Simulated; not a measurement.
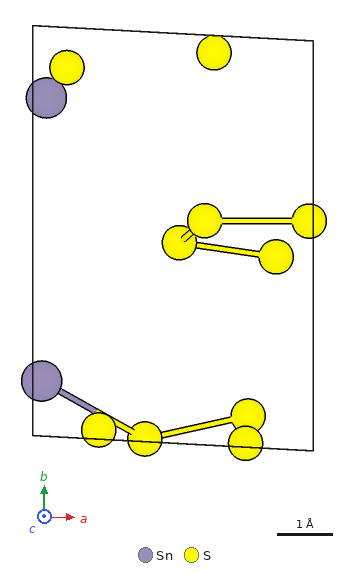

Starting structure of solid SnS₅ (a generated structure, set up in P1) (coarse preliminary run). A ball-and-stick model of the cell of the calculation, seen along the c axis.

Theory: DFT PBE, scalar-relativistic, plane waves, PAW.

Input file:
```yaml
crystal:
  lattice:
    - [5.1354716623, -0.0678915572, 0.8615443916]
    - [-0.0997189214, 7.5501378011, -0.5991612383]
    - [-3.2317400873, -0.3982826044, 10.3247463159]
  atoms:
    - { symbol: Sn, position: [0.0318212157, 0.1341677026, 0.4091260751] }
    - { symbol: Sn, position: [0.0486721837, 0.8254096936, 0.0566659324] }
    - { symbol: S, position: [0.2351913002, 0.0225004971, 0.9009717622] }
    - { symbol: S, position: [0.6464334988, 0.9577381825, 0.4901258324] }
    - { symbol: S, position: [0.7678168611, 0.0764250447, 0.1705470144] }
    - { symbol: S, position: [0.1219513467, 0.9021678706, 0.7247321194] }
    - { symbol: S, position: [0.3997636768, 0.0067196326, 0.2181587033] }
    - { symbol: S, position: [0.7587641849, 0.0095416878, 0.6782422365] }
    - { symbol: S, position: [0.5229361424, 0.4900568392, 0.4872324594] }
    - { symbol: S, position: [0.9858589315, 0.5599716119, 0.7387525148] }
    - { symbol: S, position: [0.8678516331, 0.4683416441, 0.4293914783] }
    - { symbol: S, position: [0.6129390252, 0.5469595935, 0.6960538717] }
basis:
  ecutwfc: 420
kpoints:
  mp_grid: { grid: [4, 2, 2] }
hamiltonian:
  xc: pbe
scf:
  occupations: { method: gaussian, width: 0.1 }
  lower_state_search: "off"
output:
  forces: true
  stress: true
  eigenvalues: true
relax:
  adjacent_minimum: "off"
  f_tol: 0.04
  max_steps: 70
  cell: { stress_tol: 0.4 }
```

Run as
```bash
dft run input.yaml --threads 1 --pin off --max-ram 2560MiB --backend cpu --events-out ev --progress --plain --runs-dir out
```

What does the optimiser find from here?

The atom that moves furthest relative to the cell is S10 (0.16 Å roughly along [−3 −1 0]). Largest moves by element: S 0.16 Å, Sn 0.14 Å. The volume changes by −0.7 %, with a 5.208 → 5.271 Å (+1.2 %), b 7.575 → 7.533 Å (−0.6 %), c 10.826 → 10.673 Å (−1.4 %), α 96.2° → 97.0°, β 97.8° → 95.7°, γ 92.2° → 93.8°. Among the contacts that change: Sn1–S7 3.109 → 3.088 Å, Sn2–S7 2.588 → 2.606 Å, Sn1–S5 2.738 → 2.721 Å, S9–S12 2.236 → 2.227 Å. Bond angles that change, for instance: S3–Sn2–S5 98.0° → 91.7°, Sn2–S5–S7 120.5° → 122.9°. The space group stays P1 (No. 1). The energy falls by 1.9 meV per atom in 6 accepted moves (8 points after the start). The largest force component goes from 0.071 to 0.038 eV/Å. Pressure: 0.06 GPa at the start and −0.01 GPa at the end. The line search rejected the trial step at point 5 of the run. The SCF was repeated once at an unchanged geometry on a basis and grid sized afresh for the cell, which shifted the energy by less than 0.05 meV per atom at most.

History of the run:

```json
{"step": "0", "E − E(0), meV/atom": "0.00", "largest force component, eV/Å": "0.0714", "pressure, GPa": "0.06", "volume, Å³/atom": "34.996", "note": ""}
{"step": "1", "E − E(0), meV/atom": "-0.48", "largest force component, eV/Å": "0.0938", "pressure, GPa": "-0.01", "volume, Å³/atom": "35.267", "note": ""}
{"step": "2", "E − E(0), meV/atom": "-0.88", "largest force component, eV/Å": "0.0490", "pressure, GPa": "-0.05", "volume, Å³/atom": "35.329", "note": ""}
{"step": "3", "E − E(0), meV/atom": "-1.26", "largest force component, eV/Å": "0.0319", "pressure, GPa": "-0.07", "volume, Å³/atom": "35.290", "note": ""}
{"step": "4", "E − E(0), meV/atom": "-1.53", "largest force component, eV/Å": "0.0419", "pressure, GPa": "-0.03", "volume, Å³/atom": "35.054", "note": ""}
{"step": "5", "E − E(0), meV/atom": "-1.44", "largest force component, eV/Å": "0.0997", "pressure, GPa": "0.01", "volume, Å³/atom": "34.707", "note": "rejected"}
{"step": "6", "E − E(0), meV/atom": "-1.74", "largest force component, eV/Å": "0.0210", "pressure, GPa": "-0.01", "volume, Å³/atom": "34.940", "note": ""}
{"step": "7", "E − E(0), meV/atom": "-1.85", "largest force component, eV/Å": "0.0382", "pressure, GPa": "-0.01", "volume, Å³/atom": "34.762", "note": ""}
{"step": "8", "E − E(0), meV/atom": "-1.85", "largest force component, eV/Å": "0.0383", "pressure, GPa": "-0.01", "volume, Å³/atom": "34.762", "note": "same geometry, new basis"}
```

The structure at the end:

```
CELL_PARAMETERS angstrom
5.17797 -0.13203 0.97442
-0.19557 7.49979 -0.67722
-3.01134 -0.46606 10.22861
ATOMIC_POSITIONS crystal
Sn 0.03867 0.13646 0.41155
Sn 0.06932 0.81579 0.06166
S 0.21566 0.02807 0.90091
S 0.64194 0.96064 0.49061
S 0.79010 0.07089 0.17273
S 0.10517 0.90446 0.72218
S 0.41436 0.01307 0.22021
S 0.74107 0.99560 0.68171
S 0.54004 0.49468 0.47906
S 0.95702 0.55313 0.74088
S 0.89112 0.47294 0.42852
S 0.59554 0.55427 0.69000
```

After the run, drawn alike:

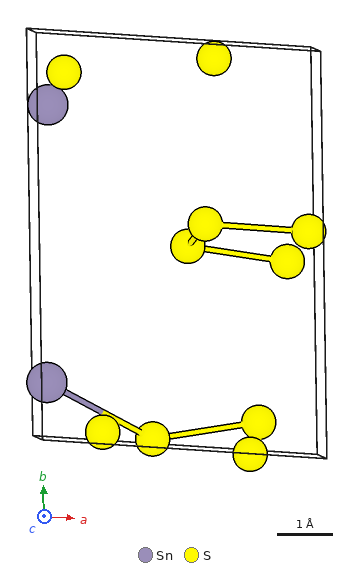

Limits of the set-up: layers or molecules are held without a dispersion correction, so their spacing is unreliable.

Run time: the PBE cell relaxation behind this (12 atoms in its input) took 1.8 min (wall time) on one thread of Intel Xeon 6975P-C (Granite Rapids), with a peak memory of 0.67 GiB. The host was shared with other jobs. The program was a development build.
